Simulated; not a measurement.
# NiSi₂/CeO₂/NiSi₂, plane by plane

A film of CeO₂ between NiSi₂ on both sides, with empty space beyond the electrodes. The atoms were relaxed with PBE.

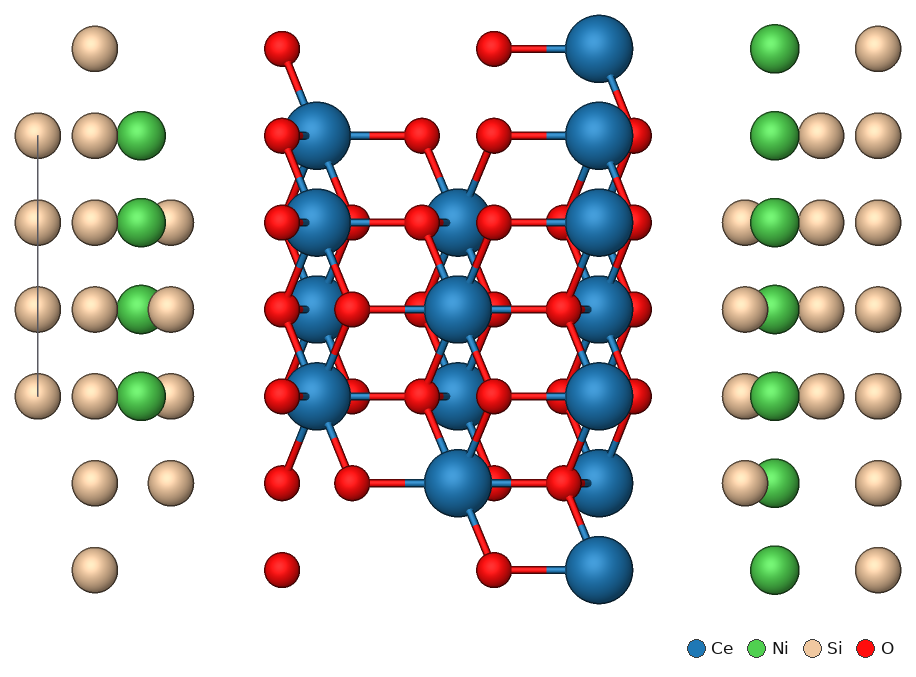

CeO₂ has the fluorite structure here. Left to right the picture shows four planes of NiSi₂, nine planes that each hold Ce or O, and four planes of NiSi₂. From its first to its last plane the CeO₂ film measures 7.82 Å. On both sides the electrode's nearest plane stands 2.47 Å away. To share one net in the plane, the materials are stretched (+) or compressed (−) along the interface: NiSi₂ by +0.6 %.

| plane | atoms | distance to the next (Å) |
| --- | --- | --- |
| 1 | 1 Si | 1.27 |
| 2 | 1 Si | 1.03 |
| 3 | 1 Ni | 0.66 |
| 4 | 1 Si | 2.47 |
| 5 | 1 O | 0.77 |
| 6 | 1 Ce | 0.79 |
| 7 | 1 O | 1.55 |
| 8 | 1 O | 0.80 |
| 9 | 1 Ce | 0.80 |
| 10 | 1 O | 1.55 |
| 11 | 1 O | 0.79 |
| 12 | 1 Ce | 0.77 |
| 13 | 1 O | 2.47 |
| 14 | 1 Si | 0.66 |
| 15 | 1 Ni | 1.03 |
| 16 | 1 Si | 1.27 |
| 17 | 1 Si |  |

The run (relaxation of atoms, PBE, Ce3Si6Ni2O6, 17 atoms, k-mesh 8×8×1, cutoff 420 eV) took 57 s on 8 threads of Arm Neoverse V2, shared host.
